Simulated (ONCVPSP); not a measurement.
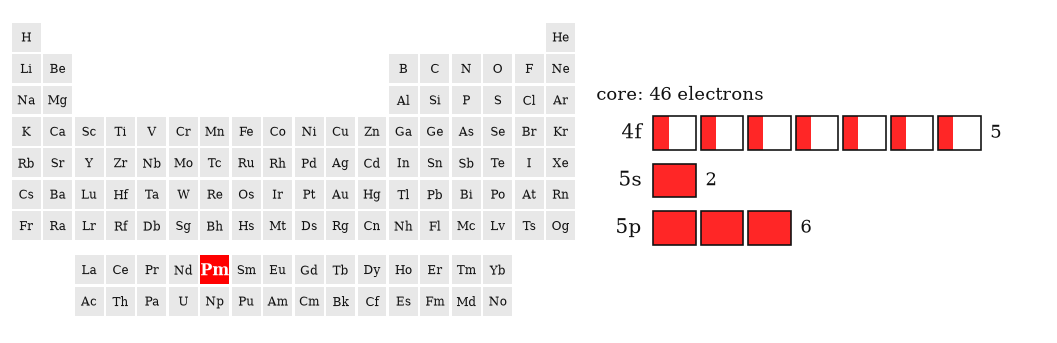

**Figure 1.** Left, the place of promethium in the periodic table; right, the valence shells of the reference configuration: a box for each of the 2l + 1 orbitals, shaded by the share of the shell that is filled, with the electron count at the right.

**Run report: Pm, pseudopotential generation**

- system: promethium (Pm, Z = 61), core [Kr] 4d10, reference valence 4f5 5s2 5p6 (an ion of charge +2), valence charge 15.
- method: ONCV potential, LDA (Perdew-Zunger), scalar-relativistic, made with ONCVPSP 4.0.1

## Key numbers

- outcome: generated
- cutoffs needed: 112 Ha and 123 Ha (the cutoffs at which the residual kinetic energy of the hardest occupied pseudo-wave falls to 1 and 0.1 mHa per electron)
- ghost test: no bound ghost flagged; GHOST(+) flagged for s at 66.8 eV, p at 277.8 eV
- largest excitation error: -80 meV (all-electron minus pseudo) for 4f4 5s2 5p6, out of 4 test configurations
- rms error of d²Exc/dni dnj: 12.02 mHa without and 1.36 mHa with the model core
- range over which the phases arctan(r R′/R) at the test radius agree within 0.05 rad (a looser test near the poles than one of phase shifts): s: over the whole range computed; p: over the whole range computed; d: up to about 1.7 Ha; f: up to about 2.8 Ha
- hardware: 1 CPU thread, shared host
- wall time: 5.2 s

## Notes

The scattering phases part by more than π/2 and stay apart in d from about 3.1 Ha: a level there is either far displaced or one that only the pseudo-atom has. Warnings of the program, in the generation or the tests: wellstate: moderately localized bound state found for n= 5 l= 2.

## Input
```
# ATOM AND REFERENCE CONFIGURATION
# atsym  z   nc   nv     iexc    psfile
  Pm 61.00    9    3        3      upf
#
#   n    l    f
    1    0    2.00
    2    0    2.00
    2    1    6.00
    3    0    2.00
    3    1    6.00
    3    2   10.00
    4    0    2.00
    4    1    6.00
    4    2   10.00
    4    3    5.00
    5    0    2.00
    5    1    6.00
#
# PSEUDOPOTENTIAL AND OPTIMIZATION
# lmax
    3
#
#   l,   rc,      ep,       ncon, nbas, qcut
    0    1.45    0.00    4    8    5.00
    1    1.80    0.00    3    6    4.30
    2    1.70    0.02    5    9    5.50
    3    1.10    0.00    5    9   16.20
#
# LOCAL POTENTIAL
# lloc, lpopt,  rc(5),   dvloc0
    4    5    1.10    1.00
#
# VANDERBILT-KLEINMAN-BYLANDER PROJECTORs
# l, nproj, debl
    0    3    3.40
    1    3    3.40
    2    1    3.00
    3    1    3.20
#
# MODEL CORE CHARGE
# icmod, fcfact, rcfact
    1    0.70    0.00
#
# LOG DERIVATIVE ANALYSIS
# epsh1, epsh2, depsh
   -4.00    5.00    0.02
#
# OUTPUT GRID
# rlmax, drl
    6.00    0.01
#
# TEST CONFIGURATIONS
# ncnf
    4
# nvcnf
#   n    l    f
    4
    4    3    5.00
    5    0    2.00
    5    1    6.00
    6    0    2.00
#
    4
    4    3    5.00
    5    0    2.00
    5    1    6.00
    6    0    1.00
#
    3
    4    3    4.00
    5    0    2.00
    5    1    6.00
#
    4
    4    3    5.00
    5    0    2.00
    5    1    6.00
    6    1    1.00
#
```

Run as:
```bash
oncvpsp.x < Pm.dat > Pm.out
```

## Output (extracts)
```
ONCVPSP  (Optimized Norm-Conservinng Vanderbilt PSeudopotential)
scalar-relativistic version 4.0.1

#   n    l    f        energy (Ha)
    1    0    2.00    -1.6534786E+03
    2    0    2.00    -2.6927854E+02
    2    1    6.00    -2.4063493E+02
    3    0    2.00    -5.9075796E+01
    3    1    6.00    -5.0081554E+01
    3    2   10.00    -3.7725065E+01
    4    0    2.00    -1.2114001E+01
    4    1    6.00    -9.1608695E+00
    4    2   10.00    -4.9895470E+00
    4    3    5.00    -5.6878297E-01
    5    0    2.00    -2.0311189E+00
    5    1    6.00    -1.3212028E+00

Reference configufation results
  iterations    29
  all-electron total energy (Ha)   -1.00128852D+04

Begin loop to  construct optimized pseudo wave functions
and semi-local pseudopoentials for all angular momenta

   Wellstate for l =  0  n =  7
     eigenvalue =   1.3689
     asymptotic potential =   1.8689
     half-point radius =  2.9830

   Wellstate for l =  0  n =  8
     eigenvalue =   4.7689
     asymptotic potential =   5.2689
     half-point radius =  2.7624

Calculating optimized projector #   1

 for l=   0

    Fraction of norm inside rc  0.545988
    Optimizing pswf for qcut=   5.00 a_B^-1,  ecut=  12.48 Ha
    Residual kinetic energy error=  5.37D-03 Ha

    Energy error per electron        Cutoff
         Ha          eV             Ha
         0.01000     0.27211       11.36
         0.00100     0.02721       38.00
         0.00010     0.00272       78.11
         0.00001     0.00027       89.95

Calculating optimized projector #   2

 for l=   0

    Fraction of norm inside rc  0.046827
    Optimizing pswf for qcut=   5.00 a_B^-1,  ecut=  12.48 Ha
    Residual kinetic energy error=  3.65D-03 Ha

    Energy error per electron        Cutoff
         Ha          eV             Ha
         0.01000     0.27211       10.80
         0.00100     0.02721       19.54
         0.00010     0.00272       48.90
         0.00001     0.00027      108.26

Calculating optimized projector #   3

 for l=   0

    Fraction of norm inside rc  0.035320
    Optimizing pswf for qcut=   5.00 a_B^-1,  ecut=  12.48 Ha
    Residual kinetic energy error=  2.92D-02 Ha

    Energy error per electron        Cutoff
         Ha          eV             Ha
         0.01000     0.27211       14.46
         0.00100     0.02721       46.59
         0.00010     0.00272      126.90
         0.00001     0.00027      146.86

   Wellstate for l =  1  n =  8
     eigenvalue =   2.0788
     asymptotic potential =   2.5788
     half-point radius =  4.2223

   Wellstate for l =  1  n =  9
     eigenvalue =   5.4788
     asymptotic potential =   5.9788
     half-point radius =  3.5583

Calculating optimized projector #   1

 for l=   1

    Fraction of norm inside rc  0.633176
    Optimizing pswf for qcut=   4.30 a_B^-1,  ecut=   9.26 Ha
    Residual kinetic energy error=  1.87D-03 Ha

    Energy error per electron        Cutoff
         Ha          eV             Ha
         0.01000     0.27211        4.32
         0.00100     0.02721       16.03
         0.00010     0.00272       38.24
         0.00001     0.00027       84.47

Calculating optimized projector #   2

 for l=   1

    Fraction of norm inside rc  0.050052
    Optimizing pswf for qcut=   4.30 a_B^-1,  ecut=   9.26 Ha
    Residual kinetic energy error=  4.22D-03 Ha

    Energy error per electron        Cutoff
         Ha          eV             Ha
         0.01000     0.27211        5.87
         0.00100     0.02721       14.69
         0.00010     0.00272       41.09
         0.00001     0.00027       49.38

Calculating optimized projector #   3

 for l=   1

    Fraction of norm inside rc  0.058647
    Optimizing pswf for qcut=   4.30 a_B^-1,  ecut=   9.26 Ha
    Residual kinetic energy error=  3.33D-02 Ha

    Energy error per electron        Cutoff
         Ha          eV             Ha
         0.01000     0.27211       13.31
         0.00100     0.02721       25.14
         0.00010     0.00272       46.37
         0.00001     0.00027       76.50

WARNING wellstate: moderately localized bound state found for n= 5 l=  2
WARNING scattering state with energy  0.05000000
WARNING will be used for the first projector

   Wellstate for l =  2  n =  6
     eigenvalue =   0.0500
     asymptotic potential =   0.5500
     half-point radius =  5.5173

Calculating optimized projector #   1

 for l=   2

    Fraction of norm inside rc  0.095415
    Optimizing pswf for qcut=   5.50 a_B^-1,  ecut=  15.14 Ha
    Residual kinetic energy error=  7.87D-05 Ha

    Energy error per electron        Cutoff
         Ha          eV             Ha
         0.01000     0.27211        5.00
         0.00100     0.02721        7.09
         0.00010     0.00272        9.85
         0.00001     0.00027       93.15

Calculating optimized projector #   1

 for l=   3

    Fraction of norm inside rc  0.655252
    Optimizing pswf for qcut=  16.20 a_B^-1,  ecut= 131.18 Ha
    Residual kinetic energy error=  2.03D-05 Ha

    Energy error per electron        Cutoff
         Ha          eV             Ha
         0.01000     0.27211       97.64
         0.00100     0.02721      112.11
         0.00010     0.00272      123.07
         0.00001     0.00027      165.15

Construct Vanderbilt / Kleinmman-Bylander projectors

B matrix Hermiticity error, ll=   0
   1   2   -3.6188E-04
   1   3    6.8421E-04
   2   3    1.5155E-04

  Orthonormal projector coefficients  3.5870E+01  1.0176E+01  1.7346E+00

B matrix Hermiticity error, ll=   1
   1   2    2.7365E-04
   1   3   -4.4041E-04
   2   3    1.4363E-04

  Orthonormal projector coefficients  1.4699E+01  4.8523E+00  1.3310E+00

Model core correction analysis
  based on d2Exc/dn_idn_j

d2excae - all-electron derivatives

   -1.692764D-02   -1.176844D-02   -8.534516D-03
   -1.176769D-02   -2.043751D-02   -1.651416D-02
   -8.533829D-03   -1.651424D-02   -1.415868D-02

d2excps - pseudofunction derivatives with no core correction

   -4.981314D-02   -1.892576D-02   -1.409098D-02
   -1.892571D-02   -2.596338D-02   -1.977161D-02
   -1.409117D-02   -1.977199D-02   -1.583541D-02

rms 2nd derivative error    1.201966E-02

Polynomial model core charge

d2excps - pseudofunction derivatives with core correction

   -2.061252D-02   -1.247749D-02   -9.314659D-03
   -1.247788D-02   -2.112190D-02   -1.653487D-02
   -9.315162D-03   -1.653502D-02   -1.362601D-02

rms 2nd derivative error    1.356365E-03

Pseudoatom total energy  -68.071276

Diagnostic tests using Vanderbilt-Kleinman-Bylander pseudopotentials
  1 or more projectors used as specified by nproj input data

   l    rcore       rmatch      e in        delta e   norm test  slope test

   0   1.4506453   1.4946900  -2.0311189  -0.0000158   1.0001315   1.0001626
   0   1.4506453   1.4946900   1.3688811   0.0000007   1.0004346   1.0004346
   0   1.4506453   1.4946900   4.7688811   0.0002006   1.0005146   1.0005146

   1   1.8100331   1.8649896  -1.3212028   0.0000675   1.0001114   1.0002594
   1   1.8100331   1.8649896   2.0787972   0.0000687   1.0003293   1.0003293
   1   1.8100331   1.8649896   5.4787972   0.0004273   1.0004517   1.0004517

   2   1.7049306   1.7566960   0.0500000   0.0000169   1.0000047   1.0000047

   3   1.1016766   1.1351259  -0.5687830   0.0000434   1.0000192   0.9999538

 Testing for bound ghosts
   n   l    E NL Schr. Eq   E Basis Diag.   E Cutoff

   1   0       -2.031135       -2.030766    165.30

   2   1       -1.321135       -1.321014     67.79

   3   2       -0.508047       -0.488442    118.22

   4   3       -0.568740       -0.555954    319.97

 Testing for highly-localized positive-energy ghosts
       l    <radius>/rc     E Basis Diag.   E Cutoff

       0        0.223951        2.453397    165.30  WARNING - GHOST(+)

       1        0.397146       10.210138     67.79  WARNING - GHOST(+)

Test configuration 0

   n   l     f        eae           eps        diff
   1   0  2.0000-1653.47861383
   2   0  2.0000 -269.27853635
   2   1  6.0000 -240.63493129
   3   0  2.0000  -59.07579643
   3   1  6.0000  -50.08155395
   3   2 10.0000  -37.72506455
   4   0  2.0000  -12.11400112
   4   1  6.0000   -9.16086953
   4   2 10.0000   -4.98954700
   4   3  5.0000   -0.56878297   -0.56873952    4.34D-05
   5   0  2.0000   -2.03111891   -2.03113469   -1.58D-05
   5   1  6.0000   -1.32120281   -1.32113528    6.75D-05

    Total energies and differences
      AE_ref= -1.00128852D+04  AE_tst= -1.00128852D+04  dif=  0.00D+00
      PS_ref= -6.80712755D+01  PS_tst= -6.80712755D+01  dif=  1.42D-14
      PSP excitation error= -1.42D-14

Test configuration 1

   n   l     f        eae           eps        diff
   1   0  2.0000-1652.99211041
   2   0  2.0000 -268.79488856
   2   1  6.0000 -240.15094910
   3   0  2.0000  -58.59566050
   3   1  6.0000  -49.60134602
   3   2 10.0000  -37.24452451
   4   0  2.0000  -11.63261427
   4   1  6.0000   -8.67901658
   4   2 10.0000   -4.50693150
   4   3  5.0000   -0.08611973   -0.08678110   -6.61D-04
   5   0  2.0000   -1.54290435   -1.54246796    4.36D-04
   5   1  6.0000   -0.83609982   -0.83580010    3.00D-04
   6   0  2.0000   -0.13534099   -0.13530641    3.46D-05

    Total energies and differences
      AE_ref= -1.00128852D+04  AE_tst= -1.00135183D+04  dif= -6.33D-01
      PS_ref= -6.80712755D+01  PS_tst= -6.87042269D+01  dif= -6.33D-01
      PSP excitation error= -1.44D-04

Test configuration 2

   n   l     f        eae           eps        diff
   1   0  2.0000-1653.21671911
   2   0  2.0000 -269.01841000
   2   1  6.0000 -240.37460919
   3   0  2.0000  -58.81778177
   3   1  6.0000  -49.82349732
   3   2 10.0000  -37.46680855
   4   0  2.0000  -11.85529171
   4   1  6.0000   -8.90189278
   4   2 10.0000   -4.73013798
   4   3  5.0000   -0.30958534   -0.30998744   -4.02D-04
   5   0  2.0000   -1.76883673   -1.76860192    2.35D-04
   5   1  6.0000   -1.06119863   -1.06100080    1.98D-04
   6   0  1.0000   -0.31494833   -0.31492241    2.59D-05

    Total energies and differences
      AE_ref= -1.00128852D+04  AE_tst= -1.00132948D+04  dif= -4.10D-01
      PS_ref= -6.80712755D+01  PS_tst= -6.84809349D+01  dif= -4.10D-01
      PSP excitation error=  1.01D-04

Test configuration 3

   n   l     f        eae           eps        diff
   1   0  2.0000-1654.11865268
   2   0  2.0000 -269.94108196
   2   1  6.0000 -241.29410202
   3   0  2.0000  -59.76875763
   3   1  6.0000  -50.77376982
   3   2 10.0000  -38.41451269
   4   0  2.0000  -12.78702051
   4   1  6.0000   -9.82778131
   4   2 10.0000   -5.64546782
   4   3  4.0000   -1.17543421   -1.18581121   -1.04D-02
   5   0  2.0000   -2.55448344   -2.55114404    3.34D-03
   5   1  6.0000   -1.80931974   -1.80925657    6.32D-05

    Total energies and differences
      AE_ref= -1.00128852D+04  AE_tst= -1.00120214D+04  dif=  8.64D-01
      PS_ref= -6.80712755D+01  PS_tst= -6.72044513D+01  dif=  8.67D-01
      PSP excitation error= -2.94D-03

Test configuration 4

   n   l     f        eae           eps        diff
   1   0  2.0000-1653.25987936
   2   0  2.0000 -269.06117620
   2   1  6.0000 -240.41737645
   3   0  2.0000  -58.85999076
   3   1  6.0000  -49.86571054
   3   2 10.0000  -37.50909052
   4   0  2.0000  -11.89787553
   4   1  6.0000   -8.94457452
   4   2 10.0000   -4.77298456
   4   3  5.0000   -0.35239680   -0.35246866   -7.19D-05
   5   0  2.0000   -1.81298548   -1.81282963    1.56D-04
   5   1  6.0000   -1.10432747   -1.10417620    1.51D-04
   6   1  1.0000   -0.22175098   -0.22174094    1.00D-05

    Total energies and differences
      AE_ref= -1.00128852D+04  AE_tst= -1.00131784D+04  dif= -2.93D-01
      PS_ref= -6.80712755D+01  PS_tst= -6.83645448D+01  dif= -2.93D-01
      PSP excitation error=  9.11D-05
```

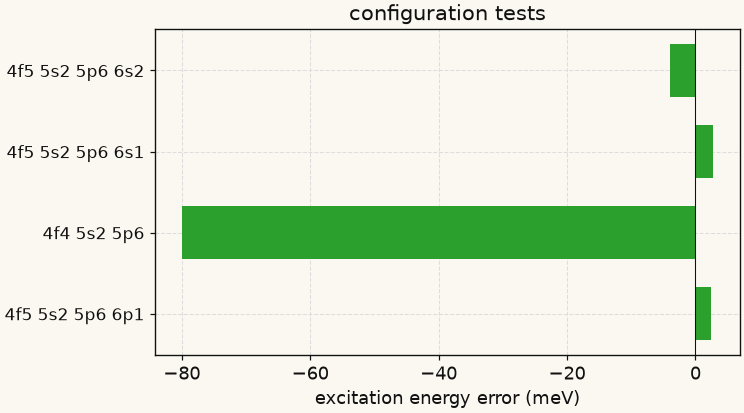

**Figure 2.** Errors, all-electron minus pseudo, of the energies of valence configurations relative to the unpolarised reference 4f5 5s2 5p6.

- Worst configuration: 4f4 5s2 5p6 (charge +3): the error is -80 meV on an all-electron energy of +23.51 eV relative to the reference, or 0.34 %.
- Configurations within 10 meV and within 50 meV: 3 and 3 of 4.

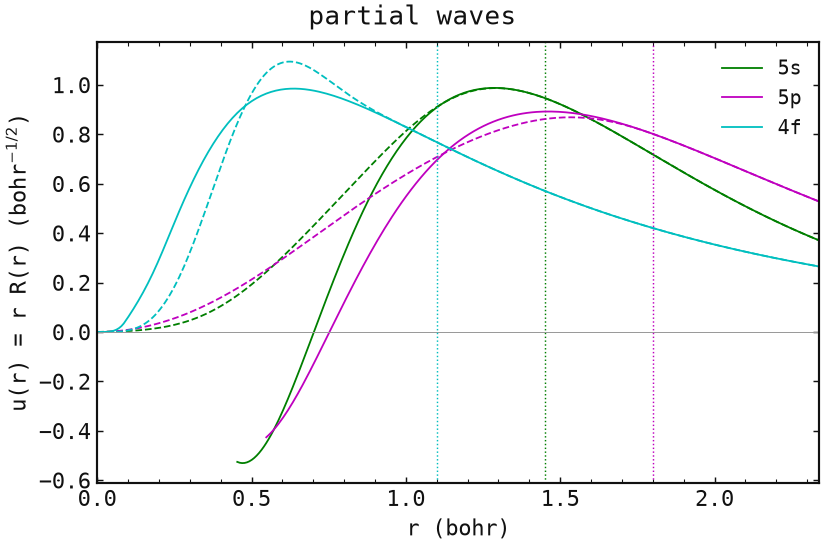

**Figure 3.** Pseudo-waves (dashed) against the all-electron radial functions (solid). Dotted lines mark the matching radii. The innermost oscillations of some all-electron curves aren't drawn. Pseudo-waves: 5s has no node; 5p has no node; 4f has no node.

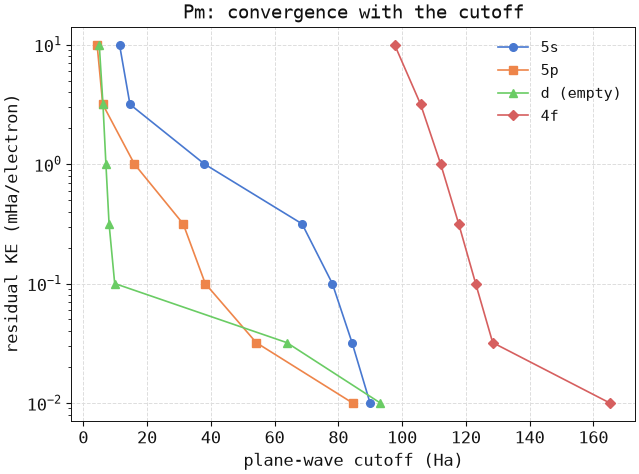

**Figure 4.** Residual kinetic energy of the pseudo-waves (the first of each channel, and further valence shells) beyond the plane-wave cutoff, as the generator prints it.

- Cutoffs for the occupied states: 112 Ha for 1 mHa and 123 Ha for 0.1 mHa per electron. The first is set by 4f.
- Cutoffs for 1 mHa per electron: 4f: 112 Ha; 5s: 38 Ha; 5p: 16 Ha; d (empty): 7.1 Ha.
- Hardest wave at 1 mHa per electron: 4f, with rc = 1.10 bohr and qcut = 16.2 1/bohr. The optimisation minimises, but can't always remove, the kinetic energy above qcut²/2 = 131.2 Ha, and a larger rc would as a rule soften the wave at some cost in transferability.

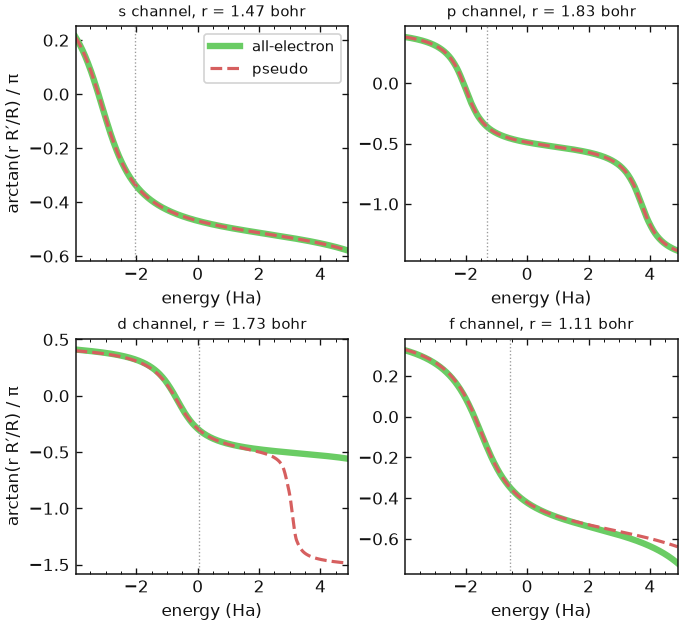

**Figure 5.** Unwrapped phase arctan(r R′/R) in units of π against energy, all-electron (solid) and pseudo (dashed); the pseudo phase is matched to the all-electron one at the reference energy. Here R(r) is the radial function. The dotted line marks the reference energy of the channel.

- Poles, where the radial function vanishes at the test radius: s: all-electron at 1.3 Ha, pseudo at 1.3 Ha; p: all-electron at 0.2 Ha, pseudo at 0.2 Ha; d: all-electron at 2.8 Ha, pseudo at 2.0 Ha; f: all-electron at 1.1 Ha, pseudo at 1.2 Ha.
- Ghost states: Going away from the reference energies, the phases part by more than π/2 in: d at about 3.1 Ha (above its reference energy, pseudo phase lower). Such a step is either a state that only one of the two atoms has or an ordinary level shifted in energy. The separate test gives: no bound ghost flagged; GHOST(+) flagged for s at 66.8 eV, p at 277.8 eV.
- Range over which the phases agree within 0.05 rad: s: over the whole range drawn; p: over the whole range drawn; d: up to about 1.7 Ha; f: up to about 2.8 Ha.
